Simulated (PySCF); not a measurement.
**EPR calculation of C3H8BSSi**

System: C3H8BSSi, multiplicity 2, SMILES [SiH3]SB[C@H]1[CH]C1.
Method: UKS B3LYP, pcH-1 on B C H S Si, non-relativistic, mean-field spin-orbit, GIAO (PySCF 2.14.0).

It belongs to a series of runs on one base structure; here: H removed from sp3 C.

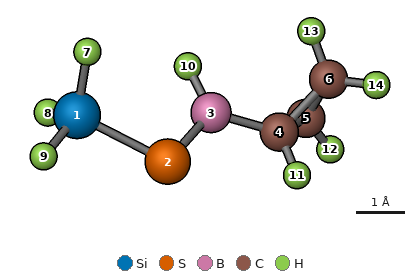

*The input geometry (ball-and-stick view, seen at a tilt; atoms are numbered from 1 in the order of the input).*

Input file
```
{"job": {"kind": "epr", "basis": "pcH-1"}, "charge": 0, "multiplicity": 2}
Si     3.234300     0.223429     0.153959
S      1.404492     1.073137    -0.617126
B      0.135690    -0.036052    -0.060548
C     -1.334755     0.253148    -0.451648
C     -2.306773    -0.832058    -0.696498
C     -2.449174    -0.116973     0.554047
H      3.138342     0.168165     1.607660
H      3.395269    -1.110105    -0.411411
H      4.236954     1.165143    -0.312136
H      0.421077    -0.962841     0.596613
H     -1.498534     1.156918    -1.041503
H     -2.979976    -0.961970    -1.517302
H     -2.119719    -0.589147     1.469844
H     -3.277871     0.568733     0.703882
```

The first line tells a small driver script what to run in PySCF; the rest is the geometry in Å.

Run as:
```bash
OMP_NUM_THREADS=1 python <driver script> task.json out
```

What the program printed
```
UKS, coarse grid
  cycle   1  E = -831.60028168  |g| = 2.76e-01
  cycle   2  E = -831.59264148  |g| = 2.91e-01
  cycle   3  E = -831.63764764  |g| = 5.04e-02
  cycle   4  E = -831.63872594  |g| = 2.25e-02
  cycle   5  E = -831.63897908  |g| = 6.73e-03
  cycle   6  E = -831.63900437  |g| = 2.00e-03
  cycle   7  E = -831.63900665  |g| = 8.91e-04
UKS, final grid
  cycle   1  E = -831.63897065  |g| = 1.08e-03
  cycle   2  E = -831.63896999  |g| = 1.53e-03
  cycle   3  E = -831.63897140  |g| = 1.35e-04
  cycle   4  E = -831.63897141  |g| = 5.37e-05
  cycle   5  E = -831.63897141  |g| = 2.42e-05
E = -831.63897141 Eh   <S^2> = 0.7530 (exact 0.7500)
g shifts (ppm)      1          2          3
  rmc          -145       -145       -145
  gc             20          0         27
  oz_so         -83        623        744
  total        -208        478        626
hyperfine (MHz)  atom isotope    a_iso     a_fc   dipolar eigenvalues
    0  29Si      -0.41      -0.41     -0.22      0.08      0.14
    1   33S       0.60       0.60     -0.86     -0.09      0.95
    2   11B      45.88      45.89     -3.53     -2.45      5.97
    3   13C      -8.43      -8.44     -6.13     -0.39      6.51
    4   13C     300.34     300.43    -75.93    -71.45    147.38
    5   13C     -17.58     -17.58     -4.95     -0.28      5.23
    6    1H      -0.16      -0.16     -0.40     -0.37      0.78
    7    1H      -0.01      -0.01     -0.48     -0.43      0.90
    8    1H       0.76       0.76     -0.27     -0.24      0.51
    9    1H      -1.52      -1.52     -3.45     -2.40      5.86
   10    1H      60.47      60.47     -5.68     -2.06      7.73
   11    1H      -4.66      -4.67    -33.44     -4.33     37.77
   12    1H      78.30      78.30     -6.49     -4.12     10.61
   13    1H      50.77      50.77     -5.29     -2.15      7.44
```

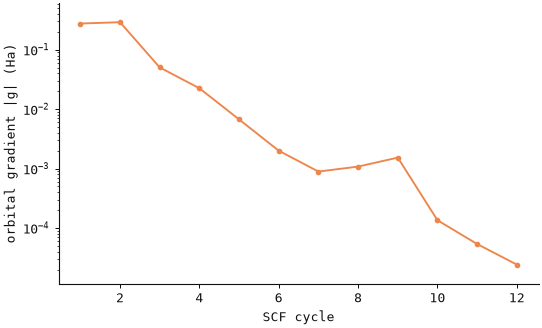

*Convergence of the self-consistent field: orbital gradient |g| against the SCF cycle.*

All cycles printed in the log are drawn one after another.

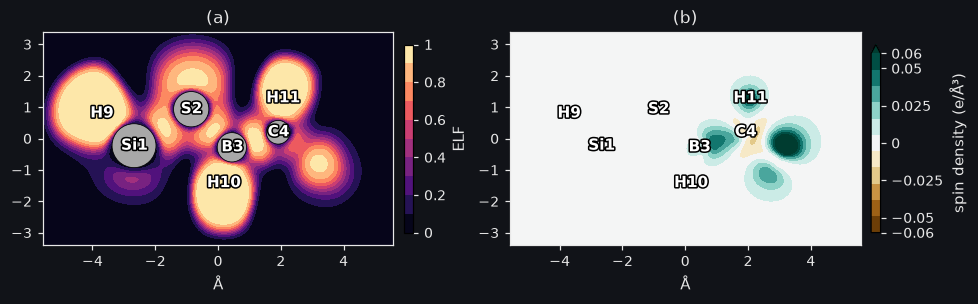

*(a) electron localisation function; (b) spin density on the plane of atoms S2, Si1 and H9. Grey discs, where drawn, cover atomic cores.*

The plane passes through Si, S, B, C and H nuclei. B–S (1.77 Å): the ELF peaks at about 0.95 between the atoms, which marks a shared electron pair. Si–S (2.16 Å): the ELF peaks at about 0.95 between the atoms (localised, shared-pair bonding). C–H (1.09 Å): the ELF climbs to about 1 towards the hydrogen, as it does in any bond to H (a covalent bond by its length). The unpaired spin (1 electron) lies mostly on C5 (about 0.7), in electrons by Hirshfeld's partition.

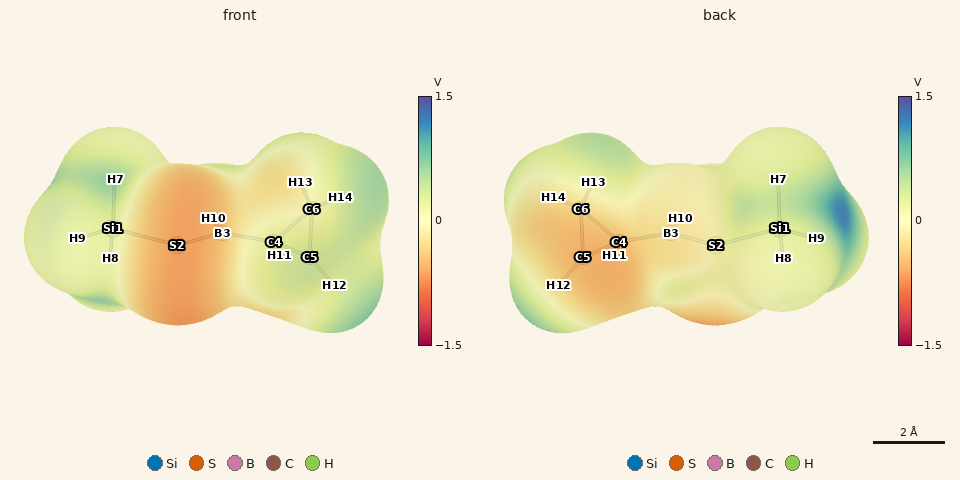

*The molecular electrostatic potential painted on the density surface at 0.001 e/bohr³, seen at a tilt and from behind; the colour scale runs from red (negative) to blue (positive).*

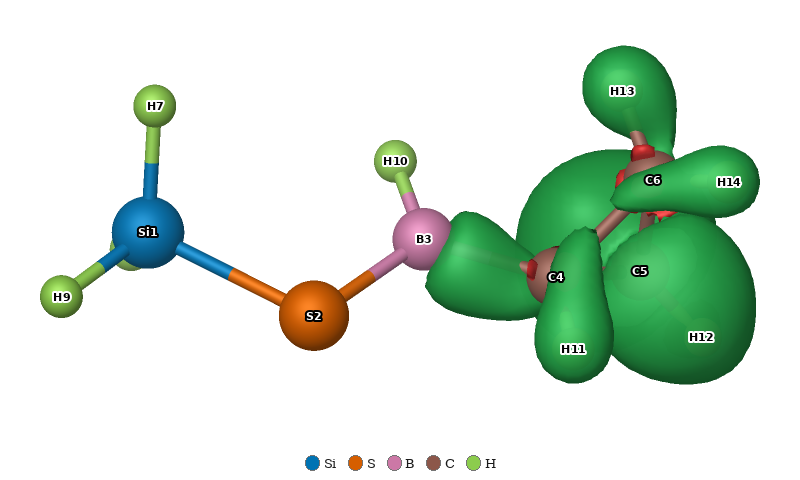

*Isosurfaces of the spin density (α minus β) at +0.015 (green) and −0.015 e/Å³ (red), seen face on.*

The unpaired spin (1 electron) lies mostly on C5 (about 0.7), in electrons by Hirshfeld's partition.

Summary

- outcome: converged
- total energy: −831.638971 hartree
- ⟨S²⟩: 0.753
- isotropic g: 2.0026
- hardware: 1 CPU thread, shared host
- wall time: 85 s
- peak memory: 0.94 GiB

Hardware: one thread of Intel Xeon at 2.7 GHz. The machine was shared with other jobs.
